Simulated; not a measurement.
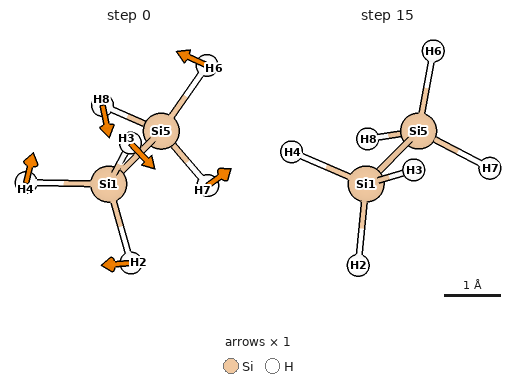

The structure of Si2H6 before (left) and after (right) a relaxation, at one scale. The orange arrows give the displacements, at their true length.

A ball-and-stick model, seen from a free direction.

It is one of the separated products of a reaction.

Computed with RKS PBE0-D4/def2-TZVP. Settings: force threshold 0.005 eV/Å; at most 200 steps.

> What changed between the two?

The largest moves after the best rigid fit, 0.67 Å, are those of H3 and H7. By element the largest moves are H 0.67 Å, Si 0.01 Å. Among other motions, groups turn about Si1–Si5 by about 55°. Over 15 geometry steps the energy falls by 4.73 kJ/mol. Largest force component: 0.29 eV/Å at the start, 0.0043 eV/Å at the end. The forces were under the threshold at step 3 (counted from 0), but the run went on from there.

Cost: a run of the PBE0-D4/def2-TZVP relaxation behind this (8 atoms in its input) took 11 s (wall time) on 4 threads of Arm Neoverse V2. The host was shared, so the time is rough. The program was a development build.
